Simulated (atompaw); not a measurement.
Pseudopotential generation for Ac

- system: actinium (Ac, Z = 89), core [Xe] 4f14 5d10 6s2, reference valence 6p6 6d1 7s2 7p0, valence charge 9.
- method: PAW (atompaw) potential, LDA (PW92), scalar-relativistic, made with atompaw 4.2.0.5

Results in brief:

- outcome: generated, with a ghost state
- cutoffs needed: 18 Ry and 40 Ry (the cutoffs, on a coarse ladder, from which the occupation-weighted sum of valence levels, in a spherical-Bessel basis at the reference potential, stays within 10 and 1 mRy of its value at 400 Ry); ghost states and empty shells don't enter this sum
- ghost test: ghost state below the valence levels: s at -32.1 eV (spherical-Bessel basis up to 400 Ry, 20 bohr box)
- lowest eigenvalue of the overlap operator S in a Bessel basis (separate test): 0.4 (s channel)
- overlap eigenvalues printed by atompaw (projector basis): 0.0136, 0.562, 0.659, 2.37, 1.92e+03, 2.48e+03, 3.64e+03, 6.23e+03
- share of each valence orbital outside the PAW sphere: 7s 83 %, 6p 7 %, 7p 96 %, 6d 57 %
- range over which the phases arctan(r u′/u) at the test radius agree within 0.05 rad (a looser test near the poles than one of phase shifts): s: between about -2.1 and 4.0 Ry; p: over the whole range computed; d: up to about 3.6 Ry; f: between about 0.0 and 2.1 Ry
- valence energy, all-electron and PAW: −891.4874 and −891.4875 Ry
- hardware: 1 CPU thread, shared host
- wall time: 9.7 s

Notes:

The potential has a bound ghost state, so it can't be used as it stands.

Input:
```
Ac 89
LDA-PW scalarrelativistic loggrid 2001 logderivrange -3 5 201
7 7 6 4 0 0
7 1 0
6 2 1
0 0 0
c
c
c
c
c
c
v
c
c
c
c
v
v
c
c
c
v
c
3
3.00 2.75 2.65 2.20
y
0.25
n
n
y
0.25
n
y
0.25
y
1.6
n
custom polynom2 7 10 vanderbiltortho sinc
bessel
3.00
3.00
3.00
3.00
3.00
3.00
3.00
3.00
```

The lines that ask for output files, and the closing END, are left off the end of the input.

Run as:
```bash
atompaw < Ac.input > Ac.log
```

Log:
```
 Completed calculations for Ac (AE)

 Exchange-correlation type: LDA, Perdew-Wang correlation

 Radial integration grid is logarithmic
 r0 =   7.7773785E-05 h =   6.9218669E-03   n =      2001 rmax =   8.0000000E+01

 Scalar relativistic calculation

 AEatom converged in  29 iterations
   nz     =  89.00
   delta  =       1.278369226713E-14

 All Electron Orbital energies:
  n  l      occupancy      energy
  1  0      2.0000000E+00 -7.8675909E+03
  2  0      2.0000000E+00 -1.4525062E+03
  3  0      2.0000000E+00 -3.6218127E+02
  4  0      2.0000000E+00 -8.9926926E+01
  5  0      2.0000000E+00 -1.9320652E+01
  6  0      2.0000000E+00 -3.0009267E+00
  7  0      2.0000000E+00 -3.0028388E-01
  2  1      6.0000000E+00 -1.2196417E+03
  3  1      6.0000000E+00 -2.9700840E+02
  4  1      6.0000000E+00 -6.8616756E+01
  5  1      6.0000000E+00 -1.2869965E+01
  6  1      6.0000000E+00 -1.4884240E+00
  7  1      0.0000000E+00 -9.1905378E-02
  3  2      1.0000000E+01 -2.3763132E+02
  4  2      1.0000000E+01 -4.6229816E+01
  5  2      1.0000000E+01 -5.8931592E+00
  6  2      1.0000000E+00 -1.7443144E-01
  4  3      1.4000000E+01 -2.2126955E+01

 Total energy
   Total                    :   -51381.62522733060905

 ---
 Completed calculations for Ac (SC)

 Exchange-correlation type: LDA, Perdew-Wang correlation

 Radial integration grid is logarithmic
 r0 =   7.7773785E-05 h =   6.9218669E-03   n =      2001 rmax =   8.0000000E+01

 Scalar relativistic calculation

 SCatom converged in   4 iterations
   nz     =  89.00
   delta  =       8.457525987943E-15

 Valence Electron Orbital energies:
  n  l      occupancy      energy
   7  0      2.0000000E+00 -3.0028389E-01
   6  1      6.0000000E+00 -1.4884240E+00
   7  1      0.0000000E+00 -9.1905376E-02
   6  2      1.0000000E+00 -1.7443144E-01

 Total energy
   Total                    :   -51381.62522733233345
   Valence                  :     -891.48744177152491

 PAW parameters:
       lmax =            3
         rc =    3.0072825035512536
        irc =         1527
   rc_shape =    2.7675769937134005
    rc_vloc =    2.6549871452868516
    rc_core =    2.2023905581523713
   Vloc: truncated form - Vps(r)=A.sin(qr)/r for r<rc
   Projector type: improved polynomial pseudization + Vanderbilt ortho.
   Sinc^2 compensation charge shape zeroed at   2.7676E+00

 Number of basis functions     8
 No.   n  nodes  l      Energy         Cp coeff         Occ
  1    7    6    0   -0.3002839E+00  0.3373402E+03  0.2000000E+01
  2  999    7    0    0.2500000E+00  0.4603737E+02  0.0000000E+00
  3    6    4    1   -0.1488424E+01  0.4236995E+01  0.6000000E+01
  4    7    5    1   -0.9190538E-01 -0.1387743E+03  0.0000000E+00
  5    6    3    2   -0.1744314E+00 -0.2627499E+03  0.1000000E+01
  6  999    4    2    0.2500000E+00 -0.3307121E+02  0.0000000E+00
  7  999    1    3    0.2500000E+00  0.7269952E-02  0.0000000E+00
  8  999    2    3    0.1600000E+01 -0.5125832E+01  0.0000000E+00

 Eigenvalues of overlap operator (in the basis of projectors):
    1        1.36376296E-02
    2        5.61781245E-01
    3        6.59227878E-01
    4        2.37392055E+00
    5        1.92325032E+03
    6        2.48377782E+03
    7        3.64438968E+03
    8        6.23096879E+03

 Orbital leakage outside PAW augmentation regions
   orb  is_core?  %out_of_sphere
   1 0    T           0.00
   2 0    T           0.00
   3 0    T           0.00
   4 0    T           0.00
   5 0    T           0.00
   6 0    T           1.21
   7 0    F          83.43
   2 1    T           0.00
   3 1    T          -0.00
   4 1    T           0.00
   5 1    T           0.00
   6 1    F           7.44
   7 1    F          95.81
   3 2    T           0.00
   4 2    T           0.00
   5 2    T           0.01
   6 2    F          57.48
   4 3    T           0.00

 Summary of PAW energies
   Total valence energy     :   -891.48747129096398
   Smooth energy            :      7.74596711503203
   One center               :   -899.23343840599603
   Smooth kinetic           :      4.27977058199423
   Vloc energy              :      0.90902820687330
   Smooth exch-corr         :     -5.00506030158250
   One-center xc            :   -858.65178963515359
```

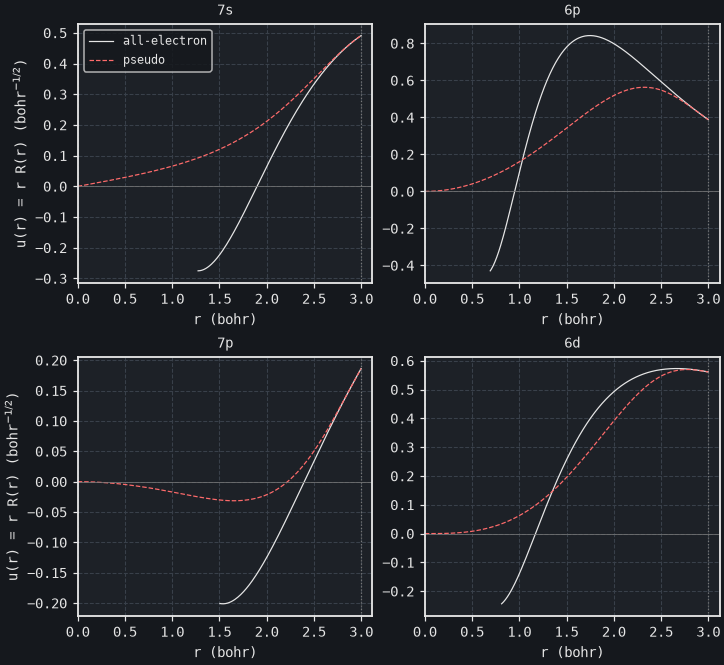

*Pseudo-waves (dashed) against the all-electron radial functions (solid). Dotted lines mark the matching radii. The innermost oscillations of some all-electron curves aren't drawn.*

Pseudo-waves: 7s has no node; 6p has no node; 7p has a node at about 2.2 bohr; 6d has no node. A node in 7p is allowed, since a lower shell of the same l is also in the valence.

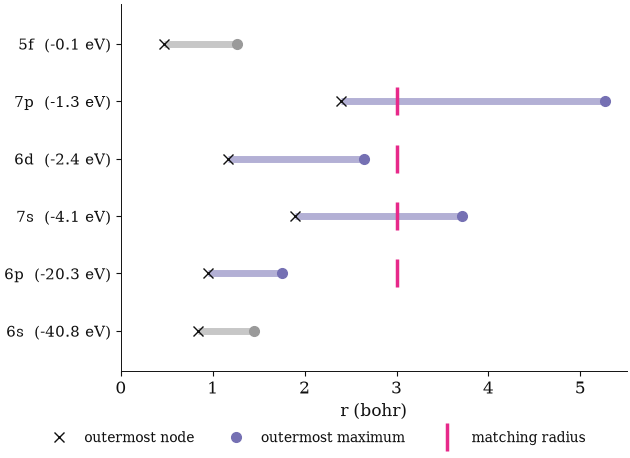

*Outer shells of the all-electron reference atom: each bar runs from the outermost node (or the nucleus) to the outermost maximum of u(r); the tick is the radius chosen for the pseudo-wave. Shells without a tick have no pseudo-wave of their own. Levels, nodes and maxima are from ld1.x, scalar-relativistic.*

- Radii against the shells: 6p: 3.00 bohr, outside the maximum; 7s: 3.00 bohr, between node and maximum; 6d: 3.00 bohr, outside the maximum; 7p: 3.00 bohr, between node and maximum.

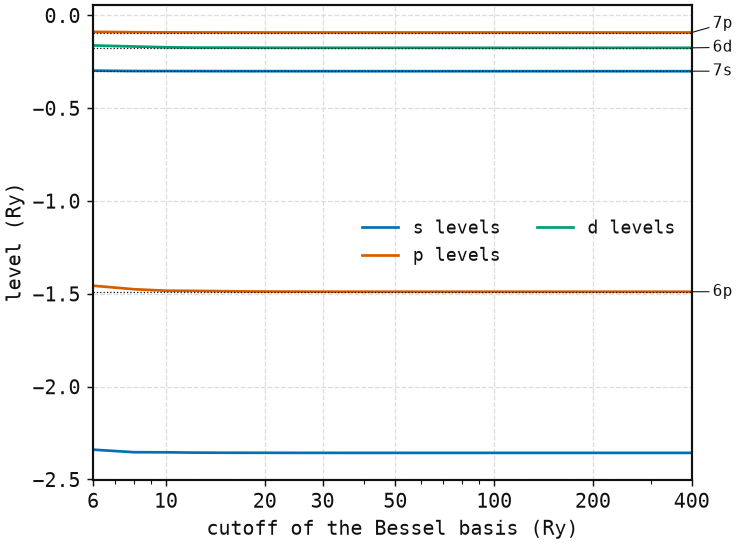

*The pseudo-atom Hamiltonian at the reference potential is diagonalised in spherical Bessel functions (20 bohr box) up to the cutoff. Curves: the lowest levels of each channel that holds a bound state. Dotted lines: the all-electron valence levels.*

- Ghost states: ghost state below the valence levels: s at -32.1 eV. A ghost is a state of the pseudo-atom that lies below a valence level of its channel, or is bound in a channel without one, and matches no all-electron valence level; bound levels above the valence ones can be real empty states. In Ry: s -2.36.
- Onset of the ghost: the lowest s curve lies clearly below the lowest valence level of its channel already at the lowest cutoff, 6 Ry, and ends at -2.36 Ry.
- All-electron valence levels: 7s: -0.30 Ry; 6p: -1.49 Ry; 7p: -0.09 Ry; 6d: -0.17 Ry.

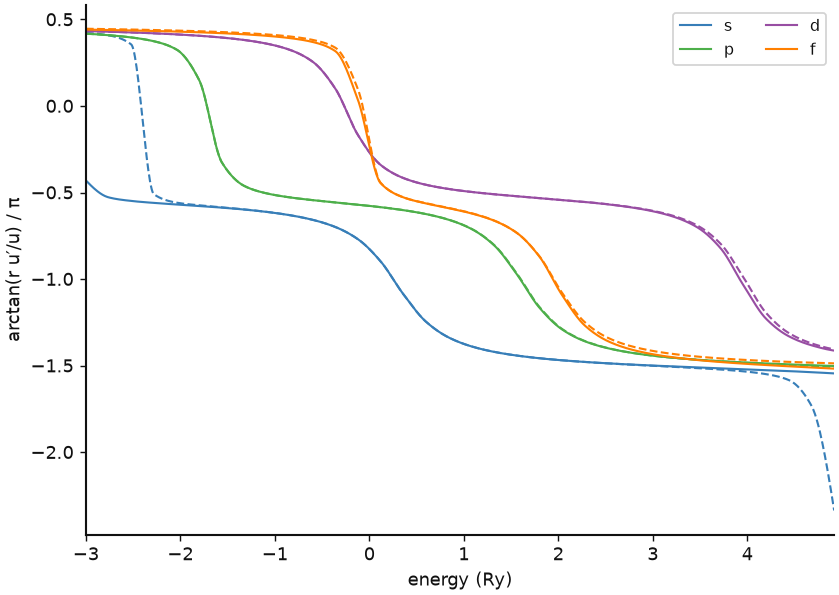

*Unwrapped phase arctan(r u′/u) in units of π against energy, all-electron (solid) and pseudo (dashed); the pseudo phase is matched to the all-electron one at the reference energy. Here u = r R(r). A near-vertical step is a level narrower than the spacing of the points behind the curves.*

- First channel to depart above its reference energy: the f channel: its phase error passes 0.05 rad 1.8 Ry above its reference energy, against 3.7 Ry for d.
- Ghost states: Going away from the reference energies, the phases part by more than π/2 in: s at about 4.8 Ry (above its reference energy, pseudo phase lower); s at about -2.4 Ry (below its reference energy, pseudo phase higher, at the flagged ghost). Such a step is either a state that only one of the two atoms has or an ordinary level shifted in energy. The separate test gives: ghost state below the valence levels: s at -32.1 eV.
- Range over which the phases agree within 0.05 rad: s: between about -2.1 and 4.0 Ry; p: over the whole range drawn; d: up to about 3.6 Ry; f: between about 0.0 and 2.1 Ry.
